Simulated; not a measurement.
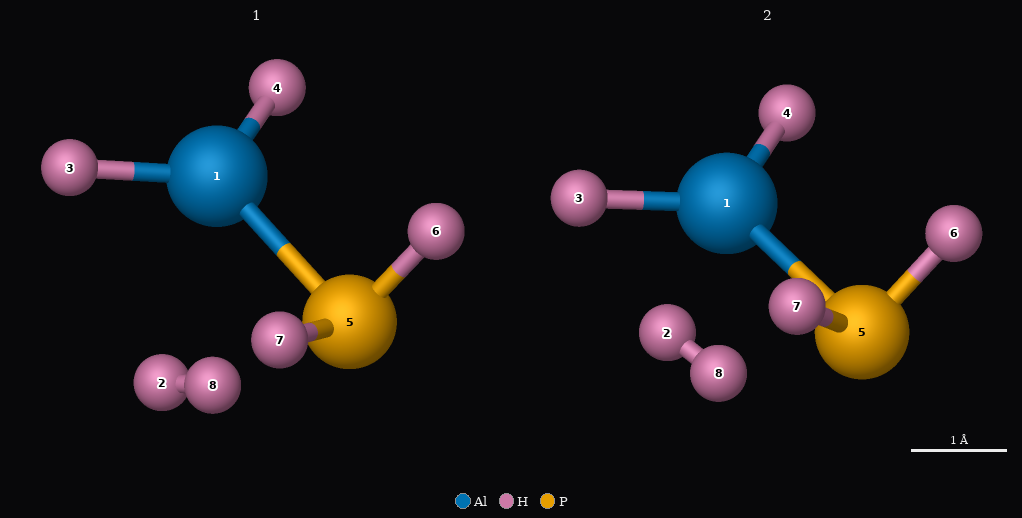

Two geometries of AlPH6, drawn at one scale. One is the start of a relaxation, the other its converged end. A ball-and-stick model, seen from a free direction.

The calculation used an electronic-structure code, RKS r2SCAN-D4/def2-SVP. (no spin polarisation; force threshold 0.03 eV/Å; at most 50 steps)

Q: Which one is relaxed?

A: Structure 2 is the relaxed one. The run was meant to prepare an end point of a later path (reaction) calculation, from a guessed geometry; whether the relaxed structure still is that end point isn't judged here. The largest move after the best rigid fit is that of H2, 0.54 Å. Largest moves by element: H 0.54 Å, Al 0.29 Å, P 0.28 Å. Near-neighbour distances that change, for instance: Al1–H2 2.757 → 2.219 Å, Al1–H8 2.466 → 2.212 Å, Al1–P5 2.295 → 2.348 Å, H2–H8 0.720 → 0.767 Å. Bond angles that change, for instance: Al1–P5–H7 98.0° → 94.0°, Al1–P5–H6 96.0° → 93.4°, H3–Al1–P5 122.4° → 119.8°. After 8 accepted moves (9 points after the start) the energy has fallen by 0.181 eV. The largest force component goes from 1.8 to 0.014 eV/Å. The line search rejected the trial step at point 5 of the run, counted from 0.

Limits of the set-up: the start holds two separate molecules, 2.5 Å apart at their closest, whose relative position is a soft coordinate.

Run time: the r2SCAN-D4/def2-SVP relaxation behind this (8 atoms in its input) took 30 s of wall time on one thread of Arm Neoverse V1, with a peak memory of 0.12 GiB. Launch command: `dft run input.yaml --threads 1 --pin off --max-ram 2048MiB --backend cpu --events-out ev --progress --plain --runs-dir out`. The host was shared, so the time is rough. The program was a development build.
